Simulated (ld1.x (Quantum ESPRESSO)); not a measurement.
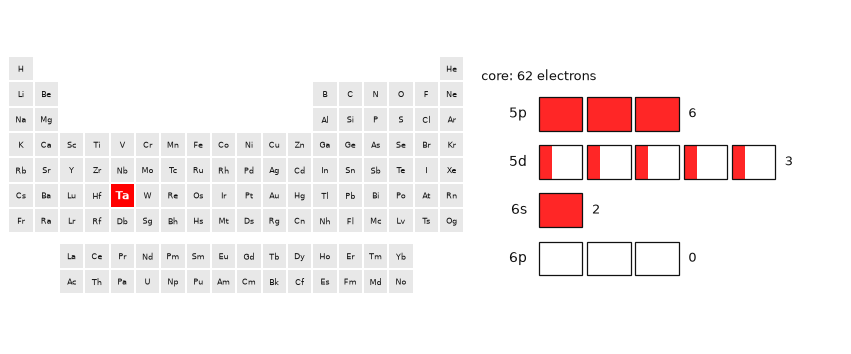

Figure 1. Left, the place of tantalum in the periodic table; right, the valence shells of the reference configuration: a box for each of the 2l + 1 orbitals, shaded by the share of the shell that is filled, with the electron count at the right.

**Pseudopotential generation: Ta (part 1 of 2)**

Tantalum (Ta, Z = 73), core [Kr] 4d10 4f14 5s2, reference valence 5p6 5d3 6s2 6p0, valence charge 11. Computed at this level: ultrasoft potential, PW91, scalar-relativistic, made with ld1.x (Quantum ESPRESSO) 7.5.

Input file:
```
 &input
   title='Ta', zed=73., rel=1, dft='PW91', iswitch=3,
   config='[Xe] 4f14 5d3 6s2 6p0',
   nld=3, rlderiv=3.10, eminld=-5.0, emaxld=5.0, deld=0.02
 /
 &inputp
   pseudotype=3, tm=.true., lloc=-2, rcloc=2.10,
   nlcc=.false.,
   file_pseudopw='Ta.UPF', file_wfcaegen='ae.wfc', file_wfcncgen='nc.wfc', file_beta='beta', file_chi='chi', file_wfcusgen='us.wfc'
 /
6
6S  1  0   2.00   0.00  2.10  2.85  0.0
6S  1  0   0.00   1.35  2.10  2.85  0.0
5P  2  1   6.00   0.00  1.80  2.20  0.0
6P  3  1   0.00   0.00  1.80  2.20  0.0
5D  3  2   3.00   0.00  2.00  2.50  0.0
5D  3  2   0.00   0.05  2.00  2.50  0.0
 &test
   configts(1)='5p6 5d3 6s2 6p0'
 /
```

Input of the test run:
```
 &input
   title='Ta', zed=73., rel=1, dft='PW91', iswitch=2,
   config='[Xe] 4f14 5d3 6s2 6p0'
 /
 &test
   file_pseudo='Ta.UPF', nconf=8,
   configts(1)='5p6 5d3 6s2 6p0',
   configts(2)='5p6 5d3 6s1 6p0',
   configts(3)='5p6 5d3 6s0 6p0',
   configts(4)='5p6 5d2 6s0 6p0',
   configts(5)='5p6 5d4 6s1 6p0',
   configts(6)='5p6 5d4 6s0 6p0',
   configts(7)='5p6 5d2 6s2 6p0',
   configts(8)='5p6 5d3 6s0 6p1'
 /
```

Command:
```bash
ld1.x < Ta.in > Ta.out
```

Output:
```
     Program LD1 v.7.5
     --------------------------- All-electron run ----------------------------

     Ta
     scalar relativistic calculation

     atomic number is 73.00
     dft =PW91   lsd =0 sic =0 latt =0  beta=0.20 tr2=1.0E-14
     Exchange-correlation= PW91
                           (   1   4   2   2   0   0   0)
     mesh =1273 r(mesh) = 100.43799 a.u. xmin = -7.00 dx = 0.01250
     1 Ry =  13.60569312 eV, c = 137.03599908

     n l     nl                  e(Ry)          e(Ha)          e(eV)
     1 0     1S 1( 2.00)     -4952.1853     -2476.0927    -67377.9135
     2 0     2S 1( 2.00)      -850.8374      -425.4187    -11576.2327
     2 1     2P 1( 6.00)      -745.5874      -372.7937    -10144.2329
     3 0     3S 1( 2.00)      -194.9097       -97.4549     -2651.8819
     3 1     3P 1( 6.00)      -163.6111       -81.8055     -2226.0419
     4 0     4S 1( 2.00)       -39.7354       -19.8677      -540.6274
     4 1     4P 1( 6.00)       -29.4696       -14.7348      -400.9540
     3 2     3D 1(10.00)      -127.1029       -63.5514     -1729.3230
     5 0     5S 1( 2.00)        -5.3701        -2.6850       -73.0639
     5 1     5P 1( 6.00)        -2.8994        -1.4497       -39.4487
     4 2     4D 1(10.00)       -16.3340        -8.1670      -222.2351
     4 3     4F 1(14.00)        -1.8200        -0.9100       -24.7625
     5 2     5D 1( 3.00)        -0.2679        -0.1339        -3.6447
     6 0     6S 1( 2.00)        -0.4037        -0.2019        -5.4929
     6 1     6P 1( 0.00)        -0.1056        -0.0528        -1.4367

     final scf error:  7.5E-16 reached in  35 iterations

     Etot =  -31212.324830 Ry,  -15606.162415 Ha, -424665.313295 eV

     Ekin =   34299.579761 Ry,   17149.789881 Ha,  466669.556479 eV
     Encl =  -77088.384101 Ry,  -38544.192051 Ha,-1048840.897432 eV
     Eh   =   12209.869812 Ry,    6104.934906 Ha,  166123.741735 eV
     Exc  =    -633.390302 Ry,    -316.695151 Ha,   -8617.714077 eV

     normalization and overlap integrals

     s(1S/1S) =  1.000000  <r> =   0.0187  <r2> =    0.0005  r(max) =   0.0116
     s(2S/2S) =  1.000000  <r> =   0.0789  <r2> =    0.0074  r(max) =   0.0670
     s(2P/2P) =  1.000000  <r> =   0.0706  <r2> =    0.0061  r(max) =   0.0549
     s(3S/3S) =  1.000000  <r> =   0.2048  <r2> =    0.0479  r(max) =   0.1891
     s(3P/3P) =  1.000000  <r> =   0.2049  <r2> =    0.0487  r(max) =   0.1868
     s(4S/4S) =  1.000000  <r> =   0.4587  <r2> =    0.2376  r(max) =   0.4262
     s(4P/4P) =  1.000000  <r> =   0.4877  <r2> =    0.2706  r(max) =   0.4480
     s(3D/3D) =  1.000000  <r> =   0.1856  <r2> =    0.0404  r(max) =   0.1510
     s(5S/5S) =  1.000000  <r> =   1.0998  <r2> =    1.3605  r(max) =   0.9847
     s(5P/5P) =  1.000000  <r> =   1.2940  <r2> =    1.9030  r(max) =   1.1298
     s(4D/4D) =  1.000000  <r> =   0.5231  <r2> =    0.3173  r(max) =   0.4593
     s(4F/4F) =  1.000000  <r> =   0.6394  <r2> =    0.5209  r(max) =   0.4424
     s(5D/5D) =  1.000000  <r> =   2.2555  <r2> =    6.3089  r(max) =   1.5833
     s(6S/6S) =  1.000000  <r> =   3.2938  <r2> =   12.4029  r(max) =   2.7789
     s(6P/6P) =  1.000000  <r> =   4.9858  <r2> =   29.0639  r(max) =   3.8944

     ------------------------ End of All-electron run ------------------------

     --------------------- Generating US pseudopotential ---------------------

      Generating local potential from pseudized AE potential:
      Matching radius rcloc =   2.1000
      Enforcing V''(0)=0 (lloc=-2)

      Local pseudo, rcloc= 2.085 Estimated cut-off energy=     7.51 Ry

      Wfc   6S  rcut= 2.085  Using Troullier-Martins method
      Wfc-us  6S rcutus= 2.885  Estimated cut-off energy=     5.42 Ry

      Wfc   6S  rcut= 2.085  Using Troullier-Martins method
      Wfc-us  6S rcutus= 2.885  Estimated cut-off energy=     9.17 Ry

      Wfc   5P  rcut= 1.794  Using Troullier-Martins method
      Wfc-us  5P rcutus= 2.191  Estimated cut-off energy=    18.01 Ry

      Wfc   6P  rcut= 1.794  Using Troullier-Martins method
      Wfc-us  6P rcutus= 2.191  Estimated cut-off energy=    33.61 Ry

      Wfc   5D  rcut= 1.983  Using Troullier-Martins method
      Wfc-us  5D rcutus= 2.483  Estimated cut-off energy=    18.67 Ry

      Wfc   5D  rcut= 1.983  Using Troullier-Martins method
      Wfc-us  5D rcutus= 2.483  Estimated cut-off energy=    20.27 Ry

     ------------------- End of pseudopotential generation -------------------

     --------------------------- All-electron run ----------------------------

     Ta
     scalar relativistic calculation

     atomic number is 73.00
     dft =PW91   lsd =0 sic =0 latt =0  beta=0.20 tr2=1.0E-14
     Exchange-correlation= PW91
                           (   1   4   2   2   0   0   0)
     mesh =1273 r(mesh) = 100.43799 a.u. xmin = -7.00 dx = 0.01250
     1 Ry =  13.60569312 eV, c = 137.03599908

     n l     nl                  e(Ry)          e(Ha)          e(eV)
     1 0     1S 1( 2.00)     -4952.1853     -2476.0927    -67377.9135
     2 0     2S 1( 2.00)      -850.8374      -425.4187    -11576.2327
     2 1     2P 1( 6.00)      -745.5874      -372.7937    -10144.2329
     3 0     3S 1( 2.00)      -194.9097       -97.4549     -2651.8819
     3 1     3P 1( 6.00)      -163.6111       -81.8055     -2226.0419
     4 0     4S 1( 2.00)       -39.7354       -19.8677      -540.6274
     4 1     4P 1( 6.00)       -29.4696       -14.7348      -400.9540
     3 2     3D 1(10.00)      -127.1029       -63.5514     -1729.3230
     5 0     5S 1( 2.00)        -5.3701        -2.6850       -73.0639
     5 1     5P 1( 6.00)        -2.8994        -1.4497       -39.4487
     4 2     4D 1(10.00)       -16.3340        -8.1670      -222.2351
     4 3     4F 1(14.00)        -1.8200        -0.9100       -24.7625
     5 2     5D 1( 3.00)        -0.2679        -0.1339        -3.6447
     6 0     6S 1( 2.00)        -0.4037        -0.2019        -5.4929
     6 1     6P 1( 0.00)        -0.1056        -0.0528        -1.4367

     final scf error:  7.5E-16 reached in  35 iterations

     Etot =  -31212.324830 Ry,  -15606.162415 Ha, -424665.313295 eV

     Ekin =   34299.579761 Ry,   17149.789881 Ha,  466669.556479 eV
     Encl =  -77088.384101 Ry,  -38544.192051 Ha,-1048840.897432 eV
     Eh   =   12209.869812 Ry,    6104.934906 Ha,  166123.741735 eV
     Exc  =    -633.390302 Ry,    -316.695151 Ha,   -8617.714077 eV

     normalization and overlap integrals

     s(1S/1S) =  1.000000  <r> =   0.0187  <r2> =    0.0005  r(max) =   0.0116
     s(2S/2S) =  1.000000  <r> =   0.0789  <r2> =    0.0074  r(max) =   0.0670
     s(2P/2P) =  1.000000  <r> =   0.0706  <r2> =    0.0061  r(max) =   0.0549
     s(3S/3S) =  1.000000  <r> =   0.2048  <r2> =    0.0479  r(max) =   0.1891
     s(3P/3P) =  1.000000  <r> =   0.2049  <r2> =    0.0487  r(max) =   0.1868
     s(4S/4S) =  1.000000  <r> =   0.4587  <r2> =    0.2376  r(max) =   0.4262
     s(4P/4P) =  1.000000  <r> =   0.4877  <r2> =    0.2706  r(max) =   0.4480
     s(3D/3D) =  1.000000  <r> =   0.1856  <r2> =    0.0404  r(max) =   0.1510
     s(5S/5S) =  1.000000  <r> =   1.0998  <r2> =    1.3605  r(max) =   0.9847
     s(5P/5P) =  1.000000  <r> =   1.2940  <r2> =    1.9030  r(max) =   1.1298
     s(4D/4D) =  1.000000  <r> =   0.5231  <r2> =    0.3173  r(max) =   0.4593
     s(4F/4F) =  1.000000  <r> =   0.6394  <r2> =    0.5209  r(max) =   0.4424
     s(5D/5D) =  1.000000  <r> =   2.2555  <r2> =    6.3089  r(max) =   1.5833
     s(6S/6S) =  1.000000  <r> =   3.2938  <r2> =   12.4029  r(max) =   2.7789
     s(6P/6P) =  1.000000  <r> =   4.9858  <r2> =   29.0639  r(max) =   3.8944

     ------------------------ End of All-electron run ------------------------

     Computing logarithmic derivative in   3.09043
     Message from routine run_pseudo:
     Warning: convergence not achieved
     Computing logarithmic derivative in   3.09043
     Computing the partial wave expansion
     R is outside the sphere for l=    0 j= 0.00
     R is outside the sphere for l=    0 j= 0.00
     R is outside the sphere for l=    1 j= 0.00
     R is outside the sphere for l=    1 j= 0.00
     R is outside the sphere for l=    2 j= 0.00
     R is outside the sphere for l=    2 j= 0.00

     ---------------------- Testing the pseudopotential ----------------------

     Ta
     scalar relativistic calculation

     atomic number is 73.00   valence charge is 11.00
     dft =PW91   lsd =0 sic =0 latt =0  beta=0.20 tr2=1.0E-14
     mesh =1273 r(mesh) = 100.43799 xmin = -7.00 dx = 0.01250

     n l     nl             e AE (Ry)        e PS (Ry)    De AE-PS (Ry)
     2 1     5P   1( 6.00)       -2.89943       -2.89943       -0.00000
     3 2     5D   1( 3.00)       -0.26788       -0.26788        0.00000
     1 0     6S   1( 2.00)       -0.40372       -0.40372        0.00000
     3 1     6P   1( 0.00)       -0.10560       -0.06997       -0.03563  !

     eps = 3.2E-11  iter =201

     Etot =  -31212.324830 Ry,  -15606.162415 Ha, -424665.313295 eV
     Etotps =   -75.947884 Ry,     -37.973942 Ha,   -1033.323605 eV

     Ekin =      20.221259 Ry,      10.110630 Ha,     275.124249 eV
     Encl =    -139.807973 Ry,     -69.903987 Ha,   -1902.184380 eV
     Ehrt =      59.835245 Ry,      29.917623 Ha,     814.099988 eV
     Ecxc =      -9.737876 Ry,      -4.868938 Ha,    -132.490555 eV
     Epseu=      -6.458539 Ry,      -3.229270 Ha,     -87.872906 eV

     ---------------------- End of pseudopotential test ----------------------
```

Output of the test run (extracts):
```
     ---------------------- Testing the pseudopotential ----------------------

     Ta
     scalar relativistic calculation

     atomic number is 73.00   valence charge is 11.00
     dft =PW91   lsd =0 sic =0 latt =0  beta=0.20 tr2=1.0E-14
     mesh =1273 r(mesh) = 100.43799 xmin = -7.00 dx = 0.01250

     n l     nl             e AE (Ry)        e PS (Ry)    De AE-PS (Ry)
     2 1     5P   1( 6.00)       -2.89943       -2.89943       -0.00000
     3 2     5D   1( 3.00)       -0.26788       -0.26788        0.00000
     1 0     6S   1( 2.00)       -0.40372       -0.40372        0.00000
     3 1     6P   1( 0.00)       -0.10560       -0.06997       -0.03563  !

     eps = 1.1E-09  iter =201

     Etot =  -31212.324830 Ry,  -15606.162415 Ha, -424665.313295 eV
     Etotps =   -75.947884 Ry,     -37.973942 Ha,   -1033.323605 eV

     Ekin =      20.221259 Ry,      10.110630 Ha,     275.124249 eV
     Encl =    -139.807973 Ry,     -69.903987 Ha,   -1902.184380 eV
     Ehrt =      59.835245 Ry,      29.917623 Ha,     814.099988 eV
     Ecxc =      -9.737876 Ry,      -4.868938 Ha,    -132.490555 eV
     Epseu=      -6.458539 Ry,      -3.229270 Ha,     -87.872906 eV

     ---------------------- End of pseudopotential test ----------------------

     ---------------------- Testing the pseudopotential ----------------------

     Ta
     scalar relativistic calculation

     atomic number is 73.00   valence charge is 11.00
     dft =PW91   lsd =0 sic =0 latt =0  beta=0.20 tr2=1.0E-14
     mesh =1273 r(mesh) = 100.43799 xmin = -7.00 dx = 0.01250

     n l     nl             e AE (Ry)        e PS (Ry)    De AE-PS (Ry)
     2 1     5P   1( 6.00)       -3.43158       -3.42779       -0.00379
     3 2     5D   1( 3.00)       -0.77586       -0.77485       -0.00101
     1 0     6S   1( 1.00)       -0.85883       -0.85889        0.00006
     3 1     6P   1( 0.00)       -0.49000       -0.42187       -0.06813  !

     eps = 2.5E-09  iter =201

     Etot =  -31211.698120 Ry,  -15605.849060 Ha, -424656.786470 eV
     Etotps =   -75.320859 Ry,     -37.660430 Ha,   -1024.792499 eV
     dEtot_ae =       0.626710 Ry
     dEtot_ps =       0.627025 Ry,   Delta E=      -0.000315 Ry

     Ekin =      20.465277 Ry,      10.232639 Ha,     278.444280 eV
     Encl =    -134.011614 Ry,     -67.005807 Ha,   -1823.320898 eV
     Ehrt =      54.357453 Ry,      27.178727 Ha,     739.570830 eV
     Ecxc =      -9.396525 Ry,      -4.698262 Ha,    -127.846232 eV
     Epseu=      -6.735451 Ry,      -3.367725 Ha,     -91.640479 eV

     ---------------------- End of pseudopotential test ----------------------

     ---------------------- Testing the pseudopotential ----------------------

     Ta
     scalar relativistic calculation

     atomic number is 73.00   valence charge is 11.00
     dft =PW91   lsd =0 sic =0 latt =0  beta=0.20 tr2=1.0E-14
     mesh =1273 r(mesh) = 100.43799 xmin = -7.00 dx = 0.01250

     n l     nl             e AE (Ry)        e PS (Ry)    De AE-PS (Ry)
     2 1     5P   1( 6.00)       -4.04472       -4.03681       -0.00791  !
     3 2     5D   1( 3.00)       -1.35092       -1.34780       -0.00312
     1 0     6S   1( 0.00)       -1.35850       -1.35693       -0.00157
     3 1     6P   1( 0.00)       -0.92736       -0.82857       -0.09879  !

     eps = 8.9E-15  iter = 16

     Etot =  -31210.593448 Ry,  -15605.296724 Ha, -424641.756642 eV
     Etotps =   -74.216301 Ry,     -37.108150 Ha,   -1009.764216 eV
     dEtot_ae =       1.731382 Ry
     dEtot_ps =       1.731583 Ry,   Delta E=      -0.000201 Ry

     Ekin =      20.608939 Ry,      10.304470 Ha,     280.398906 eV
     Encl =    -127.292018 Ry,     -63.646009 Ha,   -1731.896138 eV
     Ehrt =      48.622915 Ry,      24.311457 Ha,     661.548458 eV
     Ecxc =      -9.030272 Ry,      -4.515136 Ha,    -122.863111 eV
     Epseu=      -7.125865 Ry,      -3.562932 Ha,     -96.952331 eV

     ---------------------- End of pseudopotential test ----------------------

     ---------------------- Testing the pseudopotential ----------------------

     Ta
     scalar relativistic calculation

     atomic number is 73.00   valence charge is 11.00
     dft =PW91   lsd =0 sic =0 latt =0  beta=0.20 tr2=1.0E-14
     mesh =1273 r(mesh) = 100.43799 xmin = -7.00 dx = 0.01250

     n l     nl             e AE (Ry)        e PS (Ry)    De AE-PS (Ry)
     2 1     5P   1( 6.00)       -4.94171       -4.95669        0.01498  !
     3 2     5D   1( 2.00)       -2.14655       -2.15137        0.00482
     1 0     6S   1( 0.00)       -2.00308       -1.99957       -0.00351
     3 1     6P   1( 0.00)       -1.48763       -1.48763        0.00000

     eps = 6.4E-15  iter = 17

     Etot =  -31208.853320 Ry,  -15604.426660 Ha, -424618.080989 eV
     Etotps =   -72.475958 Ry,     -36.237979 Ha,    -986.085641 eV
     dEtot_ae =       3.471510 Ry
     dEtot_ps =       3.471926 Ry,   Delta E=      -0.000416 Ry

     Ekin =      19.040533 Ry,       9.520267 Ha,     259.059652 eV
     Encl =    -116.891466 Ry,     -58.445733 Ha,   -1590.389414 eV
     Ehrt =      40.868412 Ry,      20.434206 Ha,     556.043076 eV
     Ecxc =      -8.253569 Ry,      -4.126785 Ha,    -112.295530 eV
     Epseu=      -7.239868 Ry,      -3.619934 Ha,     -98.503426 eV

     ---------------------- End of pseudopotential test ----------------------

     ---------------------- Testing the pseudopotential ----------------------

     Ta
     scalar relativistic calculation

     atomic number is 73.00   valence charge is 11.00
     dft =PW91   lsd =0 sic =0 latt =0  beta=0.20 tr2=1.0E-14
     mesh =1273 r(mesh) = 100.43799 xmin = -7.00 dx = 0.01250

     n l     nl             e AE (Ry)        e PS (Ry)    De AE-PS (Ry)
     2 1     5P   1( 6.00)       -2.78470       -2.77521       -0.00949  !
     3 2     5D   1( 4.00)       -0.19805       -0.19719       -0.00086
     1 0     6S   1( 1.00)       -0.36852       -0.37001        0.00149
     3 1     6P   1( 0.00)       -0.09247       -0.06462       -0.02784  !

     eps = 4.7E-11  iter =201

     Etot =  -31212.171035 Ry,  -15606.085518 Ha, -424663.220810 eV
     Etotps =   -75.792459 Ry,     -37.896229 Ha,   -1031.208935 eV
     dEtot_ae =       0.153795 Ry
     dEtot_ps =       0.155425 Ry,   Delta E=      -0.001631 Ry

     Ekin =      21.309617 Ry,      10.654808 Ha,     289.932105 eV
     Encl =    -141.300768 Ry,     -70.650384 Ha,   -1922.494886 eV
     Ehrt =      60.928585 Ry,      30.464293 Ha,     828.975636 eV
     Ecxc =      -9.912987 Ry,      -4.956494 Ha,    -134.873059 eV
     Epseu=      -6.816906 Ry,      -3.408453 Ha,     -92.748731 eV

     ---------------------- End of pseudopotential test ----------------------

     ---------------------- Testing the pseudopotential ----------------------

     Ta
     scalar relativistic calculation

     atomic number is 73.00   valence charge is 11.00
     dft =PW91   lsd =0 sic =0 latt =0  beta=0.20 tr2=1.0E-14
     mesh =1273 r(mesh) = 100.43799 xmin = -7.00 dx = 0.01250

     n l     nl             e AE (Ry)        e PS (Ry)    De AE-PS (Ry)
     2 1     5P   1( 6.00)       -3.27764       -3.26148       -0.01616  !
     3 2     5D   1( 4.00)       -0.67097       -0.66822       -0.00275
     1 0     6S   1( 0.00)       -0.79693       -0.79864        0.00171
     3 1     6P   1( 0.00)       -0.45213       -0.39632       -0.05581  !

     eps = 9.1E-16  iter = 14

     Etot =  -31211.593244 Ry,  -15605.796622 Ha, -424655.359557 eV
     Etotps =   -75.212700 Ry,     -37.606350 Ha,   -1023.320921 eV
     dEtot_ae =       0.731586 Ry
     dEtot_ps =       0.735184 Ry,   Delta E=      -0.003597 Ry

     Ekin =      21.686679 Ry,      10.843340 Ha,     295.062301 eV
     Encl =    -135.992999 Ry,     -67.996500 Ha,   -1850.279017 eV
     Ehrt =      55.830379 Ry,      27.915190 Ha,     759.611005 eV
     Ecxc =      -9.644003 Ry,      -4.822002 Ha,    -131.213348 eV
     Epseu=      -7.092756 Ry,      -3.546378 Ha,     -96.501861 eV

     ---------------------- End of pseudopotential test ----------------------

     ---------------------- Testing the pseudopotential ----------------------

     Ta
     scalar relativistic calculation

     atomic number is 73.00   valence charge is 11.00
     dft =PW91   lsd =0 sic =0 latt =0  beta=0.20 tr2=1.0E-14
     mesh =1273 r(mesh) = 100.43799 xmin = -7.00 dx = 0.01250

     n l     nl             e AE (Ry)        e PS (Ry)    De AE-PS (Ry)
     2 1     5P   1( 6.00)       -3.60490       -3.61875        0.01385  !
     3 2     5D   1( 2.00)       -0.89513       -0.89942        0.00429
     1 0     6S   1( 2.00)       -0.92618       -0.92593       -0.00025
     3 1     6P   1( 0.00)       -0.53167       -0.45021       -0.08146  !

     eps = 1.1E-09  iter =201

     Etot =  -31211.755592 Ry,  -15605.877796 Ha, -424657.568419 eV
     Etotps =   -75.377082 Ry,     -37.688541 Ha,   -1025.557451 eV
     dEtot_ae =       0.569238 Ry
     dEtot_ps =       0.570802 Ry,   Delta E=      -0.001564 Ry

     Ekin =      19.039349 Ry,       9.519675 Ha,     259.043541 eV
     Encl =    -131.730626 Ry,     -65.865313 Ha,   -1792.286472 eV
     Ehrt =      52.720400 Ry,      26.360200 Ha,     717.297585 eV
     Ecxc =      -9.122322 Ry,      -4.561161 Ha,    -124.115511 eV
     Epseu=      -6.283884 Ry,      -3.141942 Ha,     -85.496593 eV
```

(Continued in part 2.) Outcome of the run: generated; the Bessel test doesn't meet the 5p level.

Timing: the calculation behind this took 3.6 s of wall time on one thread (processor not recorded).
